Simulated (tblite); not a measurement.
# Geometry relaxation, with input and output: C5H11NSi2 (part 1 of 2)

- system: C5H11NSi2
- method: GFN2-xTB geometry optimisation, gas phase (tblite 0.8.0)

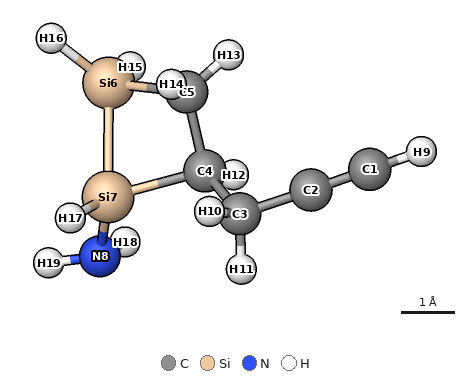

The structure as given in the input (ball-and-stick view, seen at a tilt; atoms are numbered from 1 in the order of the input). Bond lengths as drawn: C–C 1.21 to 1.60 Å, C–H 1.06 to 1.11 Å, C–Si 1.92 to 1.95 Å, H–N 1.01 to 1.02 Å, H–Si 1.48 to 1.50 Å, N–Si 1.68 Å and Si–Si 2.24 Å.

Input:
```
{"job": {"kind": "relax", "xc": "GFN2-xTB", "basis": "xTB"}, "charge": 0, "multiplicity": 1}
C      3.733300     0.356800    -0.626200
C      2.596500    -0.000900    -0.851500
C      1.234200    -0.458600    -1.105200
C      0.247200     0.211200    -0.144500
C      0.345900    -0.258900     1.380600
Si    -1.495800     0.084100     1.815500
Si    -1.582700    -0.410300    -0.366500
N     -2.470300     0.569000    -1.410400
H      4.726400     0.680700    -0.432300
H      1.180700    -1.549700    -1.025600
H      0.961200    -0.196600    -2.143700
H      0.266200     1.295700    -0.246200
H      1.037500     0.338100     1.986000
H      0.611000    -1.315000     1.513400
H     -1.762600     1.523700     2.136000
H     -2.074300    -0.893100     2.788600
H     -1.685700    -1.840000    -0.728800
H     -2.412100     1.542900    -1.161400
H     -3.466500     0.330200    -1.385300
```

The first line tells a small driver script what to run in tblite; the rest is the geometry in Å.

Command:
```bash
OMP_NUM_THREADS=1 python <driver script> task.json out
```

The program's output:
```
step      E/eV     max force
  0    -614.26594    1.964
  1    -614.36782    3.350
  2    -614.39759    2.866
  3    -614.48622    0.608
  4    -614.52195    0.420
  5    -614.56772    0.861
  6    -614.59512    0.583
  7    -614.62495    0.482
  8    -614.65271    0.489
  9    -614.67788    0.514
 10    -614.69557    0.291
 11    -614.70972    0.294
 12    -614.72210    0.300
 13    -614.73216    0.296
 14    -614.73956    0.201
 15    -614.74609    0.208
 16    -614.75249    0.215
 17    -614.75795    0.236
 18    -614.76206    0.148
 19    -614.76542    0.120
 20    -614.76885    0.183
 21    -614.77267    0.196
 22    -614.77640    0.124
 23    -614.77952    0.126
 24    -614.78220    0.123
 25    -614.78482    0.145
 26    -614.78760    0.142
 27    -614.79029    0.128
 28    -614.79234    0.121
 29    -614.79380    0.128
 30    -614.79526    0.101
 31    -614.79709    0.114
 32    -614.79923    0.110
 33    -614.80124    0.134
 34    -614.80292    0.133
 35    -614.80455    0.106
 36    -614.80628    0.094
 37    -614.80776    0.084
 38    -614.80870    0.060
 39    -614.80927    0.051
 40    -614.80977    0.054
 41    -614.81036    0.062
 42    -614.81098    0.070
 43    -614.81153    0.058
 44    -614.81198    0.043
 45    -614.81239    0.049
 46    -614.81281    0.049
 47    -614.81320    0.050
 48    -614.81353    0.050
 49    -614.81380    0.043
 50    -614.81403    0.036
 51    -614.81427    0.037
 52    -614.81448    0.038
 53    -614.81467    0.035
 54    -614.81484    0.036
 55    -614.81501    0.033
 56    -614.81522    0.035
 57    -614.81543    0.037
 58    -614.81562    0.041
 59    -614.81578    0.038
 60    -614.81597    0.037
 61    -614.81624    0.043
 62    -614.81653    0.039
 63    -614.81677    0.032
 64    -614.81693    0.034
 65    -614.81710    0.034
 66    -614.81738    0.049
 67    -614.81779    0.058
 68    -614.81824    0.051
 69    -614.81855    0.034
 70    -614.81878    0.034
 71    -614.81901    0.043
 72    -614.81926    0.036
 73    -614.81952    0.032
 74    -614.81974    0.031
 75    -614.81995    0.040
 76    -614.82019    0.045
 77    -614.82042    0.033
 78    -614.82057    0.020
 79    -614.82066    0.029
 80    -614.82073    0.029
 81    -614.82081    0.021
 82    -614.82088    0.021
 83    -614.82097    0.021
 84    -614.82102    0.018
 85    -614.82105    0.012
 86    -614.82108    0.013
 87    -614.82110    0.015
 88    -614.82113    0.013
 89    -614.82115    0.013
 90    -614.82117    0.011
 91    -614.82119    0.015
 92    -614.82121    0.018
 93    -614.82124    0.017
 94    -614.82129    0.017
 95    -614.82133    0.018
 96    -614.82138    0.018
 97    -614.82144    0.017
 98    -614.82150    0.017
 99    -614.82155    0.017
100    -614.82158    0.013
101    -614.82160    0.011
102    -614.82161    0.009
```

Trajectory as extended XYZ (Å, eV, eV/Å), 25 of the 103 frames kept, from step=0 to step=102:
```
19
Properties=species:S:1:pos:R:3:forces:R:3 step=0 energy=-614.26594
C     3.7333    0.3568   -0.6262   -1.1790  -0.3490  -0.2230
C     2.5965   -0.0009   -0.8515    1.3610   0.1890   0.1870
C     1.2342   -0.4586   -1.1052    0.3840   0.5940   0.0080
C     0.2472    0.2112   -0.1445   -0.4290  -1.6820   0.5050
C     0.3459   -0.2589    1.3806   -0.0370   1.2250  -0.3250
Si   -1.4958    0.0841    1.8155   -0.3120  -0.3280   1.2920
Si   -1.5827   -0.4103   -0.3665    0.8470  -1.0570   0.2390
N    -2.4703    0.5690   -1.4104   -1.6710   0.5710  -0.8600
H     4.7264    0.6807   -0.4323   -0.4950  -0.1280  -0.0810
H     1.1807   -1.5497   -1.0256    0.0560   0.1230   0.1480
H     0.9612   -0.1966   -2.1437    0.0860  -0.0140   0.2860
H     0.2662    1.2957   -0.2462    0.3530  -0.0490   0.2130
H     1.0375    0.3381    1.9860    0.1960  -0.1960  -0.3370
H     0.6110   -1.3150    1.5134   -0.0210   0.3630  -0.3640
H    -1.7626    1.5237    2.1360    0.1160  -0.5250   0.1490
H    -2.0743   -0.8931    2.7886    0.2080   0.5430  -0.0480
H    -1.6857   -1.8400   -0.7288    0.0080   0.2960  -0.2080
H    -2.4121    1.5429   -1.1614    0.0430   0.2580  -0.2340
H    -3.4665    0.3302   -1.3853    0.4860   0.1660  -0.3450
19
Properties=species:S:1:pos:R:3:forces:R:3 step=4 energy=-614.52195
C     3.7236    0.3552   -0.6273    0.3400   0.1270   0.0840
C     2.6088   -0.0086   -0.8526   -0.3670  -0.1840  -0.0520
C     1.2500   -0.4481   -1.0967   -0.0200  -0.0020   0.0870
C     0.2368    0.1671   -0.1302   -0.0550  -0.1660   0.0110
C     0.3391   -0.2217    1.3747    0.0050   0.2100   0.0650
Si   -1.5013    0.0705    1.8589    0.0670  -0.1400  -0.1070
Si   -1.5759   -0.4285   -0.3711   -0.1240   0.0250   0.1130
N    -2.4962    0.5786   -1.4302   -0.2760   0.1070  -0.0150
H     4.7051    0.6754   -0.4356   -0.0420   0.0000  -0.0060
H     1.1904   -1.5368   -1.0185    0.1500  -0.0760   0.0680
H     0.9665   -0.1926   -2.1278    0.0510   0.0800   0.1530
H     0.2816    1.2622   -0.2306    0.0940  -0.1960   0.1140
H     1.0600    0.3380    1.9662    0.2520   0.1090  -0.2420
H     0.6050   -1.2794    1.4911   -0.0480   0.1730  -0.1480
H    -1.7570    1.4936    2.1500    0.0210  -0.1910   0.2400
H    -2.0683   -0.8720    2.8042   -0.0160   0.0560   0.4160
H    -1.6861   -1.8354   -0.7482   -0.0160   0.0080  -0.2710
H    -2.4142    1.5570   -1.1778   -0.0670  -0.0630  -0.2580
H    -3.4777    0.3347   -1.4060    0.0500   0.1230  -0.2500
19
Properties=species:S:1:pos:R:3:forces:R:3 step=8 energy=-614.65271
C     3.7211    0.3598   -0.6221   -0.3710  -0.1320  -0.0420
C     2.6059   -0.0256   -0.8407    0.3590   0.2090   0.2580
C     1.2488   -0.4667   -1.0710    0.0270  -0.1180  -0.0090
C     0.2157    0.1327   -0.1226    0.0340   0.3180  -0.0520
C     0.3465   -0.1785    1.3814    0.0320  -0.3220  -0.1000
Si   -1.4977    0.0262    1.8785   -0.0140   0.0000   0.2780
Si   -1.6171   -0.4292   -0.3672    0.0190   0.0010  -0.0470
N    -2.5304    0.5833   -1.4380    0.1970  -0.0410   0.0590
H     4.7010    0.6782   -0.4365    0.0660   0.0330  -0.0040
H     1.2319   -1.5570   -1.0010   -0.0510  -0.0920  -0.0360
H     0.9761   -0.1719   -2.0892   -0.0480  -0.1160  -0.0530
H     0.3063    1.2153   -0.2051   -0.1330   0.2610  -0.2140
H     1.1344    0.3740    1.8943   -0.1090   0.0460  -0.0880
H     0.5963   -1.2329    1.4566    0.1770  -0.2530   0.2470
H    -1.7516    1.4327    2.2240   -0.0450  -0.0230   0.1440
H    -2.0618   -0.8409    2.9178    0.1390   0.0780   0.0930
H    -1.6932   -1.8229   -0.8315   -0.0680   0.1440  -0.1460
H    -2.4339    1.5707   -1.2516   -0.0150   0.0280  -0.1380
H    -3.5081    0.3620   -1.4834   -0.1970  -0.0190  -0.1490
19
Properties=species:S:1:pos:R:3:forces:R:3 step=13 energy=-614.73216
C     3.7175    0.3594   -0.6091    0.2400   0.0870   0.0750
C     2.5998   -0.0208   -0.7921   -0.2640  -0.0990  -0.0900
C     1.2509   -0.4800   -1.0564   -0.0740   0.0690  -0.0270
C     0.2088    0.1474   -0.1306   -0.1260  -0.1890   0.0120
C     0.3555   -0.2058    1.3678    0.0450   0.1110   0.0160
Si   -1.4773    0.0013    1.9275    0.0100  -0.0340  -0.1460
Si   -1.6316   -0.4155   -0.3572   -0.0820   0.0010   0.0280
N    -2.5489    0.5809   -1.4363   -0.0760   0.0540  -0.0660
H     4.7003    0.6856   -0.4389   -0.0240   0.0120   0.0240
H     1.2362   -1.5732   -0.9929   -0.0680   0.0330   0.0980
H     0.9811   -0.2007   -2.0797    0.0880  -0.0500  -0.0890
H     0.2877    1.2379   -0.2402   -0.0150  -0.1230   0.0400
H     1.1357    0.3905    1.8362   -0.0240  -0.0030   0.1650
H     0.6425   -1.2552    1.4876    0.0620   0.0750  -0.0920
H    -1.7588    1.3936    2.3076    0.0230   0.0450   0.0640
H    -2.0183   -0.8138    3.0184    0.1450  -0.0620   0.0420
H    -1.7177   -1.7760   -0.9205   -0.0460   0.1370  -0.0030
H    -2.4438    1.5787   -1.3325    0.0230  -0.0110  -0.0510
H    -3.5293    0.3747   -1.5661    0.1610  -0.0540   0.0000
19
Properties=species:S:1:pos:R:3:forces:R:3 step=17 energy=-614.75795
C     3.7116    0.3598   -0.5961   -0.2280  -0.0580  -0.0180
C     2.5897   -0.0214   -0.7809    0.1480   0.0750  -0.0130
C     1.2406   -0.4795   -1.0564    0.0290  -0.1250  -0.0130
C     0.1897    0.1294   -0.1339    0.0900   0.1400  -0.0040
C     0.3607   -0.2038    1.3652   -0.0230  -0.0280   0.0300
Si   -1.4680   -0.0094    1.9355   -0.0530   0.0290   0.0840
Si   -1.6552   -0.4020   -0.3511    0.0100   0.0190   0.0120
N    -2.5525    0.5886   -1.4485    0.1260  -0.0030  -0.0260
H     4.6942    0.6918   -0.4333   -0.0440  -0.0060   0.0360
H     1.2201   -1.5680   -0.9681    0.0100  -0.1170   0.0270
H     1.0012   -0.2278   -2.0955   -0.0210   0.0150   0.0150
H     0.2703    1.2145   -0.2474   -0.0510   0.1070   0.0320
H     1.1273    0.3980    1.8485   -0.0140   0.0860   0.0240
H     0.6788   -1.2432    1.4813   -0.0140  -0.0080  -0.0430
H    -1.7545    1.3788    2.3550    0.0500  -0.0350  -0.0240
H    -1.9589   -0.8152    3.0634    0.1320  -0.0690  -0.0620
H    -1.7427   -1.7312   -0.9614   -0.0770  -0.0760   0.0010
H    -2.4426    1.5864   -1.3793   -0.0240   0.0620  -0.0270
H    -3.5196    0.3636   -1.6044   -0.0440  -0.0080  -0.0310
19
Properties=species:S:1:pos:R:3:forces:R:3 step=21 energy=-614.77267
C     3.6953    0.3598   -0.5862    0.1380   0.0570   0.0270
C     2.5801   -0.0219   -0.7877   -0.1410  -0.1350  -0.0170
C     1.2361   -0.4949   -1.0579   -0.0580   0.0850   0.0650
C     0.1926    0.1394   -0.1341   -0.0650  -0.0450   0.0150
C     0.3611   -0.2006    1.3681    0.0120   0.0760  -0.0500
Si   -1.4671   -0.0097    1.9437    0.0880  -0.0590  -0.0650
Si   -1.6591   -0.3926   -0.3470    0.0610  -0.0130  -0.0790
N    -2.5377    0.5957   -1.4638   -0.0630   0.0220  -0.0140
H     4.6765    0.6935   -0.4205   -0.0350   0.0150   0.0350
H     1.2102   -1.5858   -0.9485    0.0160   0.0770  -0.0140
H     1.0062   -0.2451   -2.1013   -0.0850  -0.0680   0.0750
H     0.2526    1.2279   -0.2453    0.0920  -0.0070  -0.0200
H     1.1105    0.4152    1.8670   -0.0170  -0.0130  -0.0680
H     0.6948   -1.2377    1.4686   -0.0350   0.0590   0.0190
H    -1.7410    1.3729    2.3715    0.0050   0.0220   0.0160
H    -1.8953   -0.8415    3.0693    0.0320  -0.0940   0.0260
H    -1.7752   -1.7201   -0.9723   -0.0390   0.0140   0.0790
H    -2.4458    1.5982   -1.4057   -0.0010  -0.0370  -0.0040
H    -3.5046    0.3565   -1.6253    0.0950   0.0440  -0.0270
19
Properties=species:S:1:pos:R:3:forces:R:3 step=26 energy=-614.78760
C     3.6759    0.3628   -0.5735   -0.0720  -0.0290  -0.0020
C     2.5692   -0.0432   -0.7848    0.0540   0.0990   0.0250
C     1.2199   -0.5014   -1.0454    0.0530  -0.0600  -0.0680
C     0.1830    0.1499   -0.1356    0.0920   0.0250  -0.0090
C     0.3629   -0.1812    1.3601   -0.0300  -0.0200   0.0470
Si   -1.4558   -0.0289    1.9485   -0.0440   0.0340   0.0370
Si   -1.6597   -0.3807   -0.3590   -0.0530   0.0720   0.1100
N    -2.5253    0.6078   -1.4841    0.0270  -0.0030  -0.0140
H     4.6518    0.7027   -0.3932   -0.0070   0.0030   0.0190
H     1.2016   -1.5888   -0.9249   -0.0700  -0.0380   0.0480
H     0.9781   -0.2803   -2.0888   -0.0270   0.0180  -0.0570
H     0.2650    1.2364   -0.2526    0.0200  -0.0060  -0.0520
H     1.1035    0.4429    1.8567    0.0360   0.0170  -0.0530
H     0.7050   -1.2137    1.4619    0.0300   0.0110   0.0220
H    -1.7237    1.3544    2.4011   -0.0230  -0.0990  -0.0010
H    -1.8095   -0.8925    3.0851    0.0040   0.0020  -0.0720
H    -1.8236   -1.7065   -0.9666    0.0100  -0.0510   0.0390
H    -2.4467    1.6101   -1.4414    0.0530   0.0400   0.0330
H    -3.4815    0.3595   -1.6710   -0.0540  -0.0140  -0.0490
19
Properties=species:S:1:pos:R:3:forces:R:3 step=30 energy=-614.79526
C     3.6653    0.3635   -0.5644    0.0090   0.0060   0.0150
C     2.5610   -0.0425   -0.7846   -0.0600  -0.0200  -0.0760
C     1.2144   -0.5105   -1.0503   -0.0410   0.0010   0.0250
C     0.1863    0.1568   -0.1394   -0.0570  -0.0230  -0.0150
C     0.3635   -0.1712    1.3593    0.0470   0.0240  -0.0420
Si   -1.4555   -0.0357    1.9497    0.0700  -0.0110   0.0030
Si   -1.6669   -0.3652   -0.3508    0.0300  -0.0260  -0.0390
N    -2.5161    0.6151   -1.4962   -0.0160   0.0040   0.0220
H     4.6376    0.7096   -0.3723   -0.0340  -0.0030   0.0100
H     1.1810   -1.5947   -0.9042    0.0140  -0.0180  -0.0180
H     0.9552   -0.2989   -2.0937    0.0770  -0.0160   0.0130
H     0.2817    1.2409   -0.2696   -0.0120  -0.0100  -0.0040
H     1.1057    0.4603    1.8440    0.0080   0.0150  -0.0010
H     0.7153   -1.2000    1.4663    0.0230   0.0120   0.0010
H    -1.7226    1.3331    2.4152   -0.0690   0.0320   0.0660
H    -1.7660   -0.9268    3.0713   -0.0560  -0.0280  -0.0030
H    -1.8455   -1.7041   -0.9396    0.0270   0.0400   0.0650
H    -2.4347    1.6186   -1.4473   -0.0020  -0.0280   0.0040
H    -3.4696    0.3608   -1.7011    0.0420   0.0520  -0.0250
19
Properties=species:S:1:pos:R:3:forces:R:3 step=34 energy=-614.80292
C     3.6436    0.3619   -0.5511   -0.0650  -0.0120  -0.0130
C     2.5442   -0.0425   -0.8005    0.0740  -0.0790   0.0770
C     1.2015   -0.5259   -1.0518    0.0160   0.0050  -0.0410
C     0.1815    0.1585   -0.1485    0.0190   0.0270  -0.0150
C     0.3759   -0.1548    1.3500    0.0070   0.0010   0.0190
Si   -1.4360   -0.0432    1.9606   -0.0630   0.0400   0.0170
Si   -1.6721   -0.3495   -0.3435   -0.0240  -0.0080   0.0390
N    -2.5087    0.6235   -1.5030    0.0500   0.0090   0.0150
H     4.6100    0.7160   -0.3473   -0.0150   0.0100  -0.0080
H     1.1638   -1.6083   -0.8861    0.0580   0.0310  -0.0510
H     0.9554   -0.3241   -2.0981   -0.0360  -0.0550  -0.0510
H     0.2932    1.2390   -0.2915   -0.0490   0.0150   0.0010
H     1.1164    0.4869    1.8213    0.0240   0.0500   0.0200
H     0.7384   -1.1782    1.4698    0.0340  -0.0040  -0.0340
H    -1.7453    1.3074    2.4590   -0.0180  -0.0040   0.0510
H    -1.7378   -0.9671    3.0606   -0.0300  -0.0080  -0.0250
H    -1.8602   -1.6941   -0.8999    0.0080  -0.0490  -0.0100
H    -2.4205    1.6251   -1.4573    0.0070   0.0410   0.0010
H    -3.4530    0.3784   -1.7502    0.0020  -0.0110   0.0100
19
Properties=species:S:1:pos:R:3:forces:R:3 step=38 energy=-614.80870
C     3.6265    0.3619   -0.5439    0.0560   0.0210   0.0080
C     2.5384   -0.0621   -0.8030   -0.0290   0.0030  -0.0020
C     1.1947   -0.5335   -1.0620    0.0010  -0.0200   0.0070
C     0.1814    0.1626   -0.1561    0.0000  -0.0250   0.0160
C     0.3858   -0.1409    1.3469   -0.0340   0.0290   0.0030
Si   -1.4320   -0.0377    1.9672    0.0310  -0.0010  -0.0070
Si   -1.6754   -0.3439   -0.3326    0.0100  -0.0060  -0.0070
N    -2.4945    0.6319   -1.5030   -0.0090   0.0120   0.0020
H     4.5881    0.7216   -0.3323    0.0270   0.0090   0.0040
H     1.1633   -1.6129   -0.8886   -0.0270  -0.0480  -0.0130
H     0.9496   -0.3508   -2.1129   -0.0230   0.0140   0.0090
H     0.2896    1.2428   -0.3058   -0.0180  -0.0090  -0.0170
H     1.1243    0.5114    1.8134   -0.0390  -0.0140  -0.0290
H     0.7590   -1.1625    1.4647   -0.0030   0.0600  -0.0030
H    -1.7673    1.2956    2.4957    0.0190  -0.0220   0.0390
H    -1.7345   -0.9979    3.0368   -0.0160   0.0150  -0.0200
H    -1.8643   -1.7001   -0.8651   -0.0060   0.0010  -0.0270
H    -2.4079    1.6346   -1.4549    0.0180  -0.0070   0.0060
H    -3.4346    0.3889   -1.7720    0.0410  -0.0120   0.0310
19
Properties=species:S:1:pos:R:3:forces:R:3 step=42 energy=-614.81098
C     3.6223    0.3635   -0.5394   -0.0500  -0.0270  -0.0160
C     2.5361   -0.0681   -0.8005    0.0350   0.0130  -0.0040
C     1.1919   -0.5434   -1.0623    0.0080   0.0020   0.0150
C     0.1786    0.1598   -0.1596   -0.0010   0.0090  -0.0310
C     0.3847   -0.1288    1.3438    0.0270  -0.0110  -0.0180
Si   -1.4263   -0.0381    1.9718   -0.0470   0.0030  -0.0110
Si   -1.6780   -0.3419   -0.3297    0.0040  -0.0160  -0.0030
N    -2.4874    0.6378   -1.5028    0.0390  -0.0140   0.0100
H     4.5831    0.7269   -0.3240   -0.0200  -0.0070  -0.0070
H     1.1566   -1.6248   -0.8896   -0.0070   0.0260   0.0000
H     0.9425   -0.3615   -2.1136    0.0180   0.0120   0.0380
H     0.2841    1.2393   -0.3180    0.0000  -0.0170  -0.0320
H     1.1223    0.5265    1.8015    0.0020   0.0680   0.0180
H     0.7704   -1.1431    1.4628   -0.0040  -0.0370   0.0290
H    -1.7703    1.2804    2.5288    0.0240   0.0050   0.0170
H    -1.7285   -1.0084    3.0310   -0.0070  -0.0170  -0.0100
H    -1.8719   -1.6973   -0.8644   -0.0090   0.0080  -0.0190
H    -2.3987    1.6400   -1.4603    0.0110   0.0050   0.0130
H    -3.4213    0.3904   -1.7830   -0.0220  -0.0040   0.0120
19
Properties=species:S:1:pos:R:3:forces:R:3 step=47 energy=-614.81320
C     3.6163    0.3609   -0.5386    0.0210   0.0030   0.0050
C     2.5337   -0.0753   -0.8031   -0.0150  -0.0160   0.0080
C     1.1907   -0.5501   -1.0617   -0.0230  -0.0010  -0.0120
C     0.1788    0.1574   -0.1642   -0.0230   0.0010   0.0150
C     0.3868   -0.1171    1.3420   -0.0180   0.0160   0.0170
Si   -1.4294   -0.0358    1.9700    0.0310  -0.0080   0.0160
Si   -1.6757   -0.3460   -0.3279   -0.0040  -0.0100  -0.0210
N    -2.4735    0.6401   -1.5021   -0.0240  -0.0050  -0.0110
H     4.5731    0.7294   -0.3195    0.0190   0.0030  -0.0070
H     1.1486   -1.6300   -0.8910    0.0170  -0.0180   0.0170
H     0.9403   -0.3655   -2.1101    0.0080   0.0070  -0.0410
H     0.2792    1.2343   -0.3397    0.0120   0.0070   0.0080
H     1.1137    0.5553    1.7959   -0.0120  -0.0120  -0.0040
H     0.7778   -1.1299    1.4704    0.0120   0.0400   0.0280
H    -1.7648    1.2712    2.5593    0.0100  -0.0010  -0.0090
H    -1.7309   -1.0258    3.0114   -0.0070  -0.0160  -0.0070
H    -1.8807   -1.6985   -0.8650   -0.0040   0.0030  -0.0130
H    -2.3851    1.6426   -1.4533    0.0020  -0.0220   0.0060
H    -3.4087    0.3921   -1.7802   -0.0010   0.0290   0.0040
```

The GFN2-xTB geometry optimisation behind this (19 atoms in its input) took 1.5 s of wall time on one thread of Arm Neoverse N1, with a peak memory of 0.18 GiB. The host was shared with other jobs, which can slow a run.
